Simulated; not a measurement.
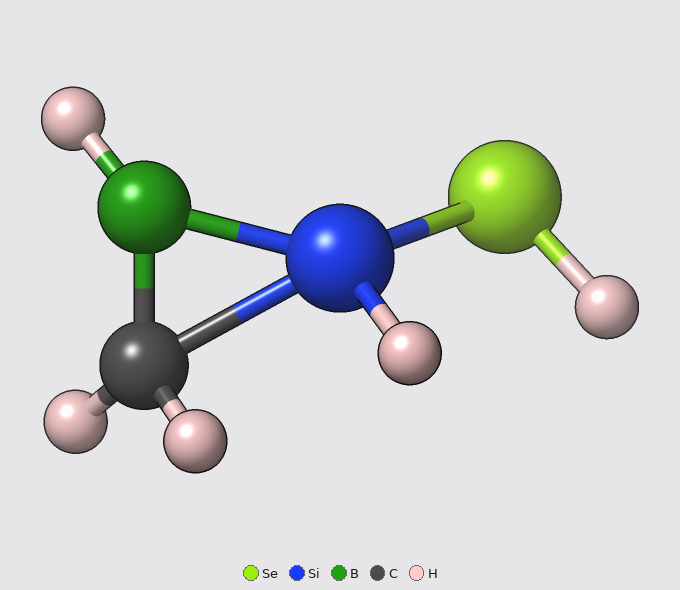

Ball-and-stick drawing of a structure. Every bond is drawn as one stick, whatever its order.

What is the molecular formula?

Answer. CH5BSeSi, 9 atoms: 1 carbon, 5 hydrogen, 1 boron, 1 selenium and 1 silicon.

What is its SMILES?

Answer. [SeH][Si@H]1BC1

How many atoms are distinct by symmetry?

Answer. 9: 1 Se, 1 Si, 1 B, 1 C, 1 H, 1 H, 1 H, 1 H, 1 H.

Count the bonded pairs by element.

Answer. 2 C–H, 1 Se–Si, 1 B–Si, 1 C–B, 1 C–Si, 1 Se–H, 1 Si–H, 1 B–H.

More results for the same structure follow; atom numbers are the same in all pictures, views and colours differ. The computed structure is the end point of a PBE0-D4/def2-TZVP optimisation.

**Geometry**

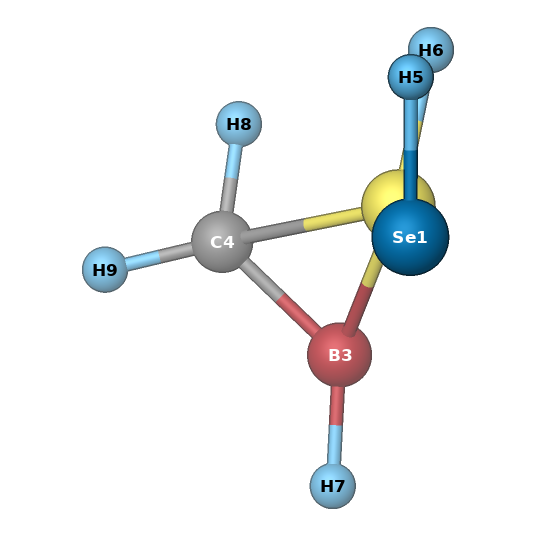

Si2 lies behind Se1. The molecule seen nearly along the Se1–Si2 bond, Se1 in front. Atoms fade into the background with distance from the viewer.

What is the torsion angle H5–Se1–Si2–C4? The sign is positive where the front bond must turn clockwise to cover the back bond.

Answer. −107°, anticlinal.

**Vibrations**

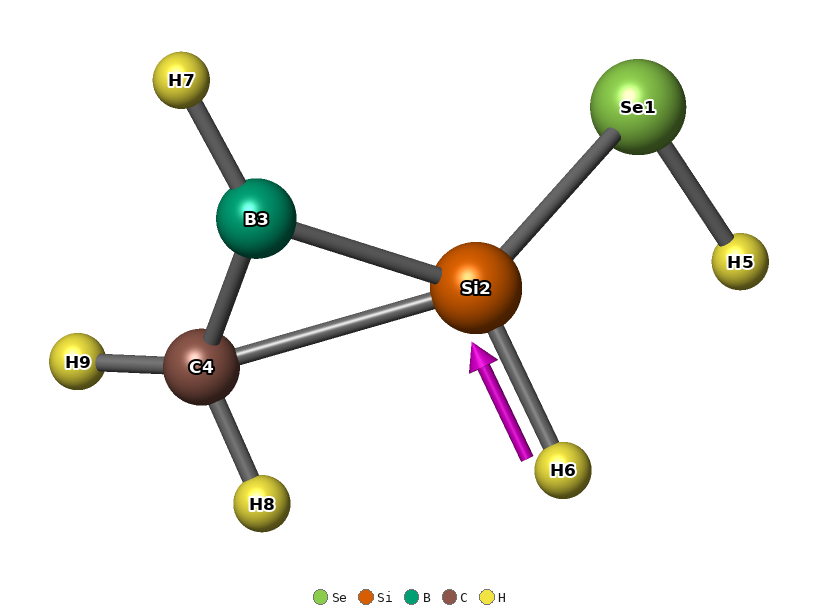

The arrows show one normal mode. Harmonic vibrations computed with RKS PBE0-D4/def2-TZVP at a stationary point of the same level.

What kind of motion is it?

Answer. Mostly Si–H stretching.

Estimate its harmonic wavenumber.

Answer. 2253 cm⁻¹; it is mode 17 of 21 counted from the lowest.

**Charges**

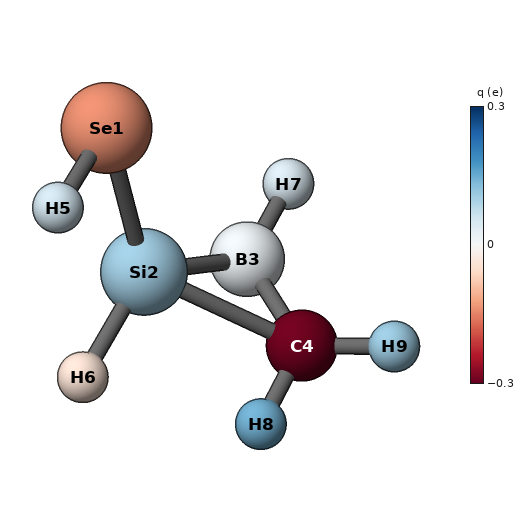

Atoms are coloured by their Mulliken charges. Level of theory: RKS B3LYP-D4/def2-TZVPP.

Which atom carries the highest charge (most positive or least negative)?

Answer. H8 (0.14 e).

And the lowest?

Answer. C4 (−0.29 e).

List the Mulliken charges.

```
atom  value (e)
 Se1      −0.14
 Si2       0.10
  B3       0.02
  C4      −0.29
  H5       0.05
  H6      −0.04
  H7       0.04
  H8       0.14
  H9       0.11
```

**Electronic properties**

Method: RKS HSE06 (plane-wave form)-D4/def2-TZVPP.

Estimate the HOMO energy (Kohn–Sham orbital).

Answer. −6.37 eV.

Give the dispersion correction at this level.

Answer. −16.0 kJ/mol.

What is the HOMO–LUMO gap?

Answer. 4.66 eV.

Mulliken values depend strongly on the basis set and can even reverse the polarity of a bond.

Time and hardware: 4 timed runs behind this (inputs of 9 atoms) took 2.2 to 66 s of wall time each, on 4 threads of Arm Neoverse V1 (where recorded). Among them: B3LYP-D4/def2-TZVPP single point, 4.6 s; PBE0-D4/def2-TZVP relaxation, 42 s; PBE0-D4/def2-TZVP vibrational analysis, 66 s. Launch command: `dft run in.yaml --threads 4 --pin off --events-out ev --progress --plain --max-ram 10444MiB`. Each time covers all that its run computed. Some hosts were shared with other jobs. The program was a development build.
